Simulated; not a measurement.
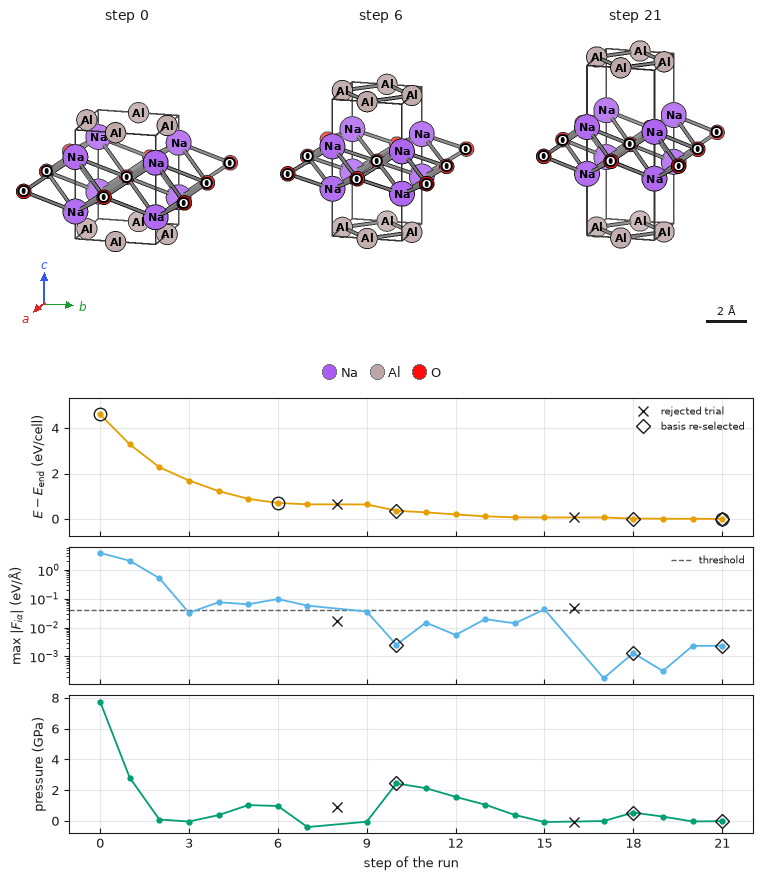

Frames of a relaxation of solid Na2Al2O (a generated structure, set up in P4/mmm) (coarse preliminary run), marked on the history of the run. A ball-and-stick model of the cell of the calculation, seen slightly off an axis.

Method: DFT PBE, scalar-relativistic, plane waves, PAW.

Input
```yaml
crystal:
  lattice:
    - [4.19611055, 0.0, 0.0]
    - [0.0, 4.19611055, 0.0]
    - [0.0, 0.0, 5.64471051]
  atoms:
    - { symbol: Na, position: [0.0, 0.0, 0.7502017] }
    - { symbol: Na, position: [0.0, 0.0, 0.2497983] }
    - { symbol: Al, position: [0.0, 0.5, 0.0] }
    - { symbol: Al, position: [0.5, 0.0, 0.0] }
    - { symbol: O, position: [0.5, 0.5, 0.5] }
basis:
  ecutwfc: 420
kpoints:
  mp_grid: { grid: [4, 4, 4] }
hamiltonian:
  xc: pbe
scf:
  occupations: { method: gaussian, width: 0.1 }
  lower_state_search: "off"
output:
  forces: true
  stress: true
  eigenvalues: true
relax:
  adjacent_minimum: "off"
  f_tol: 0.04
  max_steps: 70
  cell: { stress_tol: 0.4 }
```

Run as
```bash
dft run input.yaml --threads 1 --pin off --max-ram 2560MiB --backend cpu --events-out ev --progress --plain --runs-dir out
```

What happens along the run?

Answer. The largest moves relative to the cell, 0.99 Å, are those of Na1 and Na2. Na2 goes along +c. O and Al stay in place. The drawn cell changes as follows: a = b 4.196 → 3.521 Å (−16.1 %), c 5.645 → 8.818 Å (+56.2 %); the volume changes by +10.0 %. Near-neighbour distances that change, for instance: Na1–Na2 2.820 → 6.391 Å, Na1–Al3 2.528 → 3.648 Å, Na1–O5 3.286 → 2.770 Å, Al3–Al4 2.967 → 2.490 Å. The space group stays P4/mmm (No. 123). Over 16 accepted moves (21 points after the start) the energy falls by 4.602 eV per cell of the calculation. The largest force component goes from 4 to 0.0024 eV/Å. Pressure: 7.75 GPa at the start and −0.01 GPa at the end. The line search rejected the trial steps at points 8, 16 of the run, counted from 0. The SCF was repeated 3 times at an unchanged geometry on a basis and grid sized afresh for the cell, which shifted the energy by 0.276 eV per cell of the calculation at most. Energy changes below include the shifts from bases selected anew. From step 0 to 6: Na atoms move most (0.68 Å), volume −6.0 %, energy −3.899 eV per cell of the calculation. From step 6 to 21: Na atoms move most (0.15 Å), volume +17.1 %, energy −0.703 eV per cell of the calculation.

Limits of the set-up: the k-point mesh may be coarse for a cell with partly filled bands.

The PBE cell relaxation behind this (5 atoms in its input) took 51 s (wall time) on one thread of Arm Neoverse V1, with a peak memory of 0.35 GiB. The host was shared, and the program was a development build.
